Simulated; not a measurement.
**C$_{28}$H$_{24}$S$_{6}$Si$_{2}$ (SMILES C[Si](C)(C)C#Cc1cc2sc(-c3cc4sc(-c5cc6sc(C#C[Si](C)(C)C)cc6s5)cc4s3)cc2s1): density, localisation and related maps**

C$_{28}$H$_{24}$S$_{6}$Si$_{2}$ (SMILES C[Si](C)(C)C#Cc1cc2sc(-c3cc4sc(-c5cc6sc(C#C[Si](C)(C)C)cc6s5)cc4s3)cc2s1), 60 atoms.

Geometry: PBE-D4/def2-SVP; not at a stationary point (largest force 1.2 eV/Å).

All numbers below come from RKS PBE0-D4/def2-SVP.

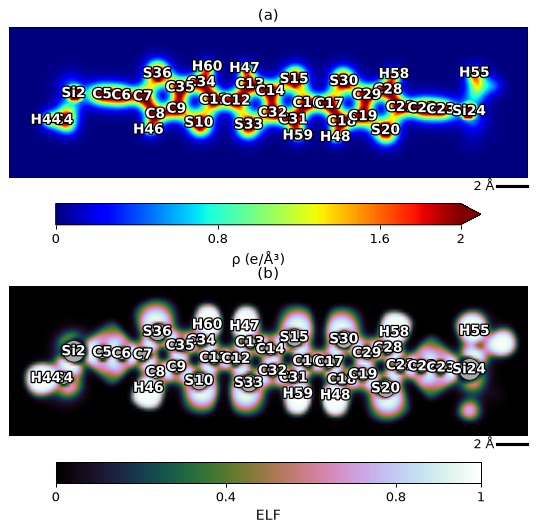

Figure 1. (a) total electron density; (b) ELF on the plane of atoms C21, C28 and H58. Grey discs cover the atomic cores in the ELF map.

Interpret the plot.

The plane passes through Si, C, S and H nuclei. C–C (1.24 Å): ρ is about 2.6 e/Å³ halfway; the ELF peaks at about 0.85 between the atoms: a short, multiple covalent bond. C–S (1.74 Å): ρ at the midpoint is about 1.4 e/Å³; the ELF peaks at about 0.90 between the atoms: localised, covalent bonding. C–Si (1.85 Å): the density is about 0.91 e/Å³ at the midpoint; the ELF peaks at about 1 between the atoms; a covalent bond. C–H (1.10 Å): ρ is about 2 e/Å³ halfway; the ELF climbs to about 1 towards the hydrogen, as it does in any bond to H (a covalent bond by its length). C–C (1.40 Å): ρ at the midpoint is about 2 e/Å³; the ELF peaks at about 0.95 between the atoms, as expected for localised, covalent bonding. The ELF also peaks beside S20, S33, S10, S30, S15 and S36, away from the bonds: lone-pair regions.

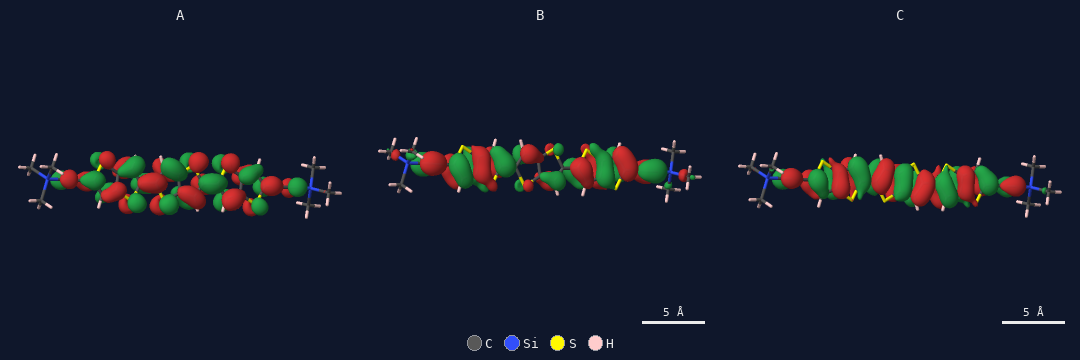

Figure 2. Three frontier orbitals at ±0.05 Å⁻³ᐟ² (green and red are the two phases), in no order.

Which picture is the HOMO−1, the HOMO and the LUMO?

B is the HOMO−1 (−6.17 eV). No atom holds more than about 10 % of it (Hirshfeld); by element the shares are C 90 % and S 10 %. C is the HOMO (−5.37 eV). No atom holds more than about 10 % of it (Hirshfeld); by element the shares are C 90 % and S 5 %. A is the LUMO (−2.52 eV). No atom holds more than about 10 % of it (Hirshfeld); by element the shares are C 75 % and S 20 %.

What is the HOMO–LUMO gap?

2.85 eV between the orbital energies.

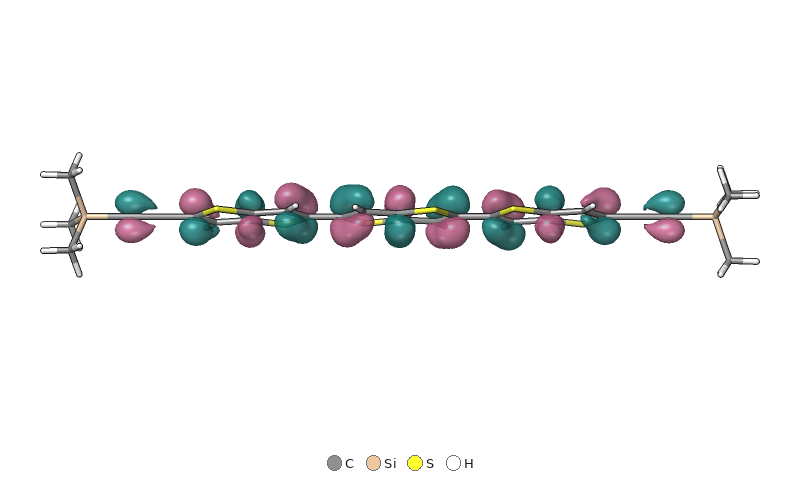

Figure 3. The HOMO at ±0.08 Å⁻³ᐟ² (teal and pink are the two phases), seen from one side.

Describe this orbital and give its energy.

No atom holds more than about 10 % of it (Hirshfeld); by element the shares are C 90 % and S 5 %. Its energy is −5.37 eV.

A run of the PBE0-D4/def2-SVP single point behind this (60 atoms in its input) took 14 s of wall time on one NVIDIA H100 GPU, with 2 threads of AMD EPYC 7R13. The command was `dft run in.yaml --threads 2 --pin off --events-out ev --progress --plain --max-ram 32768MiB --backend cuda --devices 0, --max-vram 18GiB`. The host and GPU were shared, so the time is rough. The program was a development build.
